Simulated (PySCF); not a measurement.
C₄H₇ClSi

Input file:

```
{"job": {"kind": "nmr", "xc": "PBE0", "basis": "pcSseg-1"}, "charge": 0, "multiplicity": 1}
C     -1.778586    -1.722269     0.368516
Si    -1.536179     0.050254     0.998673
C      0.139996     0.616702     0.451101
C      1.230136     0.988284     0.095620
C      2.539494     1.386580    -0.350672
Cl     3.314808     0.049780    -1.286929
H     -2.749928    -2.112717     0.659612
H     -1.020344    -2.389455     0.769301
H     -1.715122    -1.767404    -0.715297
H     -1.574677     0.095875     2.465627
H     -2.533770     0.956406     0.416649
H      3.196470     1.601529     0.493720
H      2.483314     2.246923    -1.019425
```

Launched as:

```sh
OMP_NUM_THREADS=1 python probes_run.py task.json out
```

Geometry: GFN2-xTB.

Computed with PBE0/pcSseg-1, SCF density, gas phase, non-relativistic in PySCF.

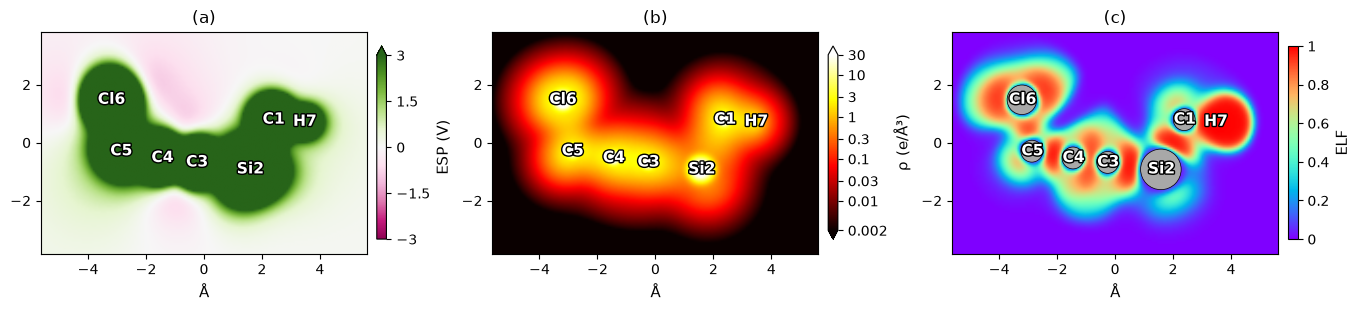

Figure 1. (a) electrostatic potential; (b) electron density; (c) electron localisation function on the plane of atoms C1, Si2 and C3. Grey discs cover the atomic cores in the ELF map.

What do the fields say about this system?

Answer. The plane passes through C, Si, Cl and H nuclei.
C–C (1.21 Å): ρ is about 2.7 e/Å³ halfway; the ELF peaks at about 0.85 between the atoms (a short, multiple covalent bond).
C–Cl (1.81 Å): ρ at the midpoint is about 1.3 e/Å³; the ELF peaks at about 0.90 between the atoms (localised, covalent bonding).
C–Si (1.85 Å): ρ at the midpoint is about 0.92 e/Å³; the ELF peaks at about 0.95 between the atoms; a covalent bond.
C–H (1.09 Å): ρ is about 1.9 e/Å³ halfway; the ELF climbs to about 1 towards the hydrogen, as it does in any bond to H; a covalent bond by its length.
C–Si (1.90 Å): ρ at the midpoint is about 0.92 e/Å³; the ELF peaks at about 0.95 between the atoms (a covalent bond).
The ELF also peaks beside Cl6, away from the bonds: lone-pair regions.
In this plane, outside the dense part of the molecule, the potential is most negative (−0.9 V) near Cl6.

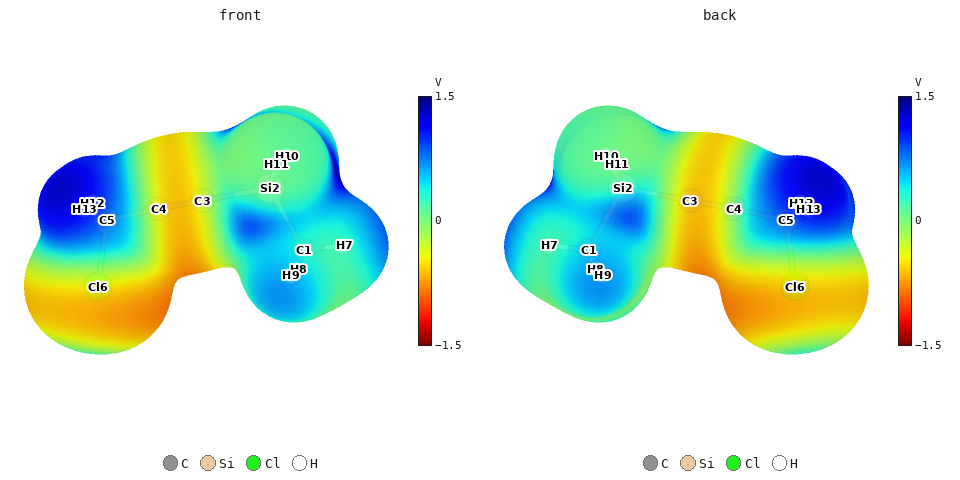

Figure 2. The molecular electrostatic potential painted on the density surface at 0.002 e/bohr³, seen from the front and from behind; red is negative and blue positive.

Where is the surface potential most negative and most positive?

Answer. The most negative region (about −0.8 V) lies over C3, C4 and Cl6, the most positive (about +1.3 V) over Si2, H12 and H13. Cl6 shows a σ-hole: about +0.2 V at the tip opposite its bond, against about −0.6 V on its flanks.

How polar is the molecule by this calculation?

Answer. Its dipole moment is 1.33 D.

The PBE0/pcSseg-1 NMR shielding run behind this (13 atoms in its input) took 69 s on one thread of Intel Xeon at 2.5 GHz, with a peak memory of 0.71 GiB. The host was shared with other jobs.
